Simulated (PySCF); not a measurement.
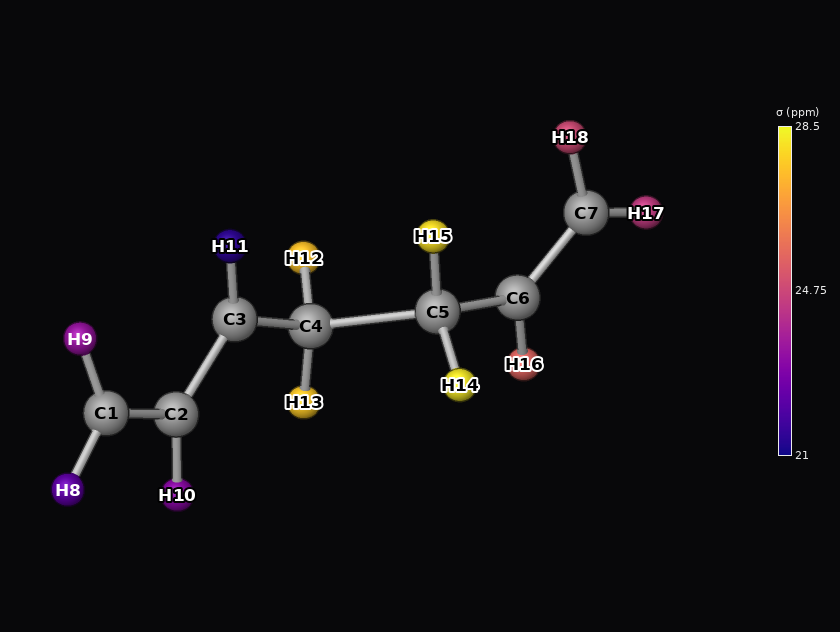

Atoms are coloured by their isotropic NMR shieldings (H only, the others grey). Charge +1, singlet. Geometry: a frame of a GFN2-xTB molecular-dynamics simulation, not a minimum. Properties computed with GIAO PBE0/pcSseg-1 NMR shielding, non-relativistic, gas phase (PySCF 2.14.0).

Question: Which H atom is the most shielded (lowest chemical shift)?

Answer: H14 (28.23 ppm).

Question: Which H atom is the least shielded (highest chemical shift)?

Answer: H11 (21.44 ppm).

Question: How wide is the range of H shifts?

Answer: 6.78 ppm.

List the isotropic NMR shieldings of the H atoms.

| atom | σ (ppm) |
| --- | --- |
| H8 | 22.31 |
| H9 | 23.42 |
| H10 | 23.14 |
| H11 | 21.44 |
| H12 | 27.54 |
| H13 | 27.67 |
| H14 | 28.23 |
| H15 | 28.06 |
| H16 | 25.53 |
| H17 | 24.48 |
| H18 | 24.85 |

Time and hardware: the PBE0/pcSseg-1 NMR shielding run behind this (18 atoms in its input) took 55 s on one thread (processor not recorded).
